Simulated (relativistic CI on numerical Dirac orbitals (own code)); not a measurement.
Relativistic CI calculation for Cr³⁺

Cr³⁺. Computed at this level: Dirac-Coulomb-Breit CI, KLI orbitals optimised for each configuration, model QED (radiative potential, 1s self-energy scaled to tabulated hydrogen-like ionisation energies), valence Slater integrals scaled by 0.8, multiplet model of core-to-valence dipole absorption in a parametric crystal field (relativistic CI on numerical Dirac orbitals, in-house).

Input file:
```
atom Cr  Z=24  charge=3  electrons=21
nucleus A=52  rms_radius_fm=3.6452
hamiltonian dirac-coulomb  breit=on  qed=on  c_scale=1
orbitals kli  potential=per-configuration
slater_scale 0.8
correlation none
mixing on
configurations
  [Ar] 3d3
  [He] 2s2 2p5 3s2 3p6 3d4
end
absorption L2,3 T=80 lorentz=0.24 gauss=0.3
crystal_field Td 10Dq=-6450
```

The program writes its results to a structured record and prints no log; tables and figures of this report are taken from that record.

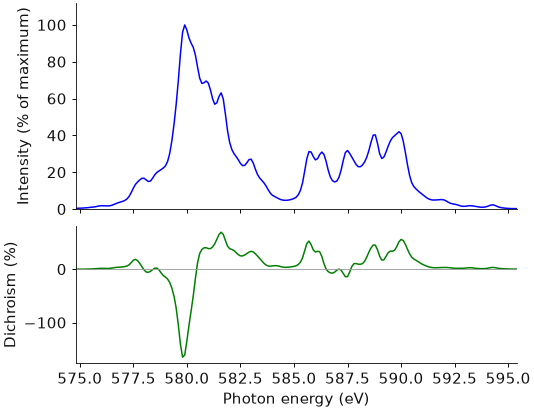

*L₂,₃ X-ray absorption of Cr³⁺ (chromium, Z = 24), [Ar] 3d³, in a field of Td symmetry with 10Dq = −6,450 cm⁻¹. Multiplet model: relativistic Dirac–Coulomb–Breit theory, one configuration a step, Slater integrals scaled by 0.8, 80 K, Voigt broadening (Lorentzian 0.24 eV, Gaussian 0.3 eV full widths), computed with a radial Dirac CI code. Dichroism is for the ground state at zero temperature, magnetised by an exchange field of 10 meV on Sz.*

The main maxima lie at 578.0 eV (17), 579.9 eV (100), 580.9 eV (70), 581.6 eV (63), 583.0 eV (27), 585.7 eV (31), 586.3 eV (31), 587.5 eV (32), 588.8 eV (40) and 589.9 eV (42), heights in % of the largest; the centroid is at 583.5 eV. The ground state has S = 1.50. The circular dichroism (Δm = −1 less Δm = +1) is largest at 579.8 eV, −165 % of the isotropic maximum. The magnetised ground state has ⟨Lz⟩ = 1.60 and ⟨Sz⟩ = −1.49.

Key numbers:

- outcome: converged
- hardware: 1 CPU thread, shared host
- CPU time: 1.4 s

Notes:

Caveats: free-ion energies, so absolute edge positions are off by a few eV from solids.
